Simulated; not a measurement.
# P on the Br site in KBr: how the atoms around it move

P on the Br site in KBr, a crystal with space group Fm3̄m: charge state −2, in a supercell of 64 atoms whose total spin moment was set to 2 μB. The atoms were relaxed with PBE.

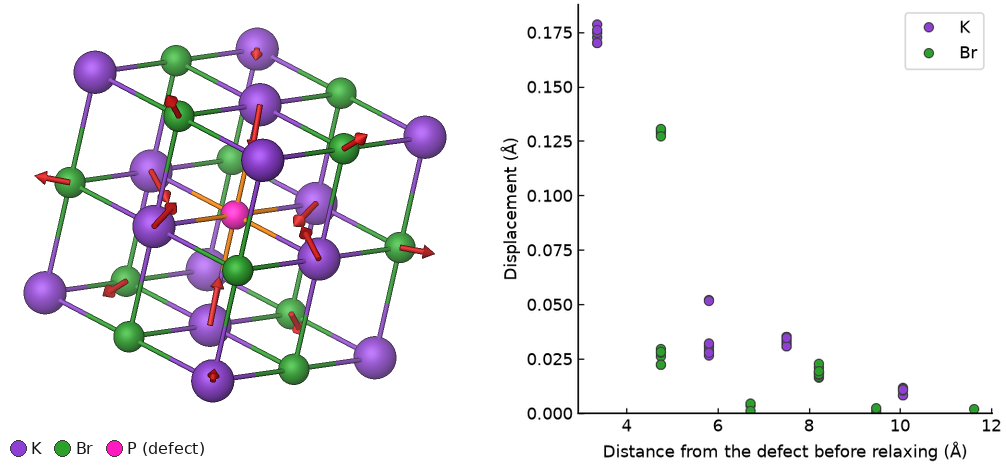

Left: the surroundings of the defect before relaxing, with arrows 8 times as long as the displacements. Right: how far each other atom moves.

The nearest neighbours of the P atom are six K. Their distance from it shrinks from 3.35 to 3.20 Å on average. The largest displacement of another atom is 0.18 Å; beyond 6.7 Å, half the shortest distance between a defect and its periodic image, no atom moves by more than 0.04 Å.

The run (relaxation of atoms, PBE, spin-polarised, K32PBr31, 64 atoms, charge -2, k-mesh 1×1×1, cutoff 420 eV) took 3 min on 4 threads of Arm Neoverse V2, shared host.
